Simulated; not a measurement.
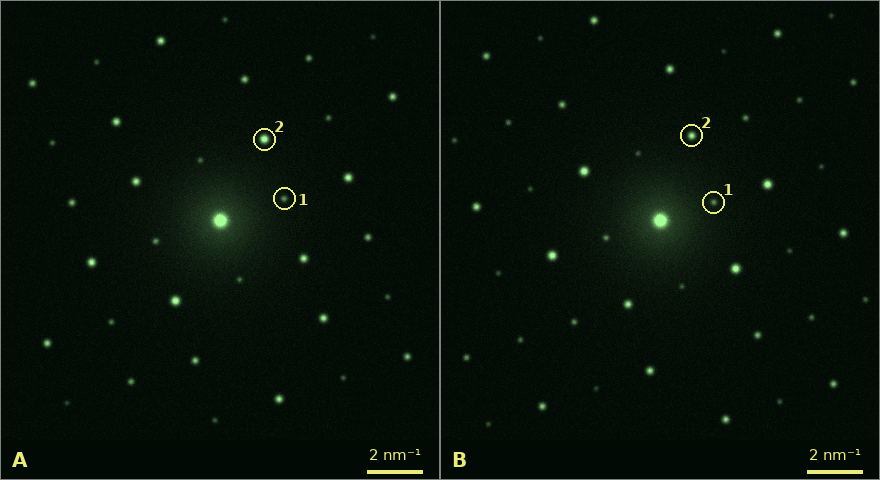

Kinematic electron diffraction patterns (200 kV, B = 0.5 Å², same scale) along [1-10] of the run's own cell, for the start and the end of one relaxation of SrAs2H2 with the program, DFT, PAW plane waves, pbe. k mesh 7×7×5. The start is a generated model structure, and the relaxation ends in the nearest stationary point of its symmetry, not necessarily the ground state. Spot 1 is 0 0 -1 and spot 2 is 1 1 -1 in both.

Start structure:

```
CELL_PARAMETERS angstrom
2.26317 3.91993 0.00000
-2.26317 3.91993 0.00000
0.00000 0.00000 4.84141
ATOMIC_POSITIONS crystal
As 0.33330 0.33340 0.46560
As 0.66670 0.66660 0.53440
H 0.33330 0.33340 0.10670
H 0.66670 0.66660 0.89330
Sr 0.00000 0.00000 0.00000
```

### Which pattern belongs to the start structure, and which to the relaxed one?

B is the start: its cell gives d(1) = 4.841 Å, d(2) = 3.047 Å and an angle of 51.0°. A is the relaxed structure, with d(1) = 4.064 Å (-16.1 %), d(2) = 2.975 Å (-2.3 %) and 42.9°.

### Name reflections whose intensity changes strongly on relaxation.

1 1 2 goes from 0.92 to 14 % of the strongest spot; 2 2 -2 goes from 0.46 to 8.5 % of the strongest spot; 2 2 1 goes from 16 to 44 % of the strongest spot.

### What did the relaxation do to the structure and the energy?

The volume changed by +4.2 % to 17.91 Å³ an atom; with the mean shift removed, the atoms moved by up to 0.33 Å relative to the cell; the space group stayed P-3m1 (No. 164); the free energy fell by 180 meV an atom. Relaxed cell: a = 5.044 Å, b = 5.044 Å, c = 4.064 Å, α = 90.00°, β = 90.00°, γ = 60.00°.

The run behind this (5 atoms in its input) needed 57 s of wall time on 2 threads of Arm Neoverse V2. Launch command: `dft run input.yaml --threads 2 --pin off --max-ram 3584MiB --backend cpu --events-out ev --progress --plain --runs-dir out`. The host was shared, so the time is rough. The program was a development build.
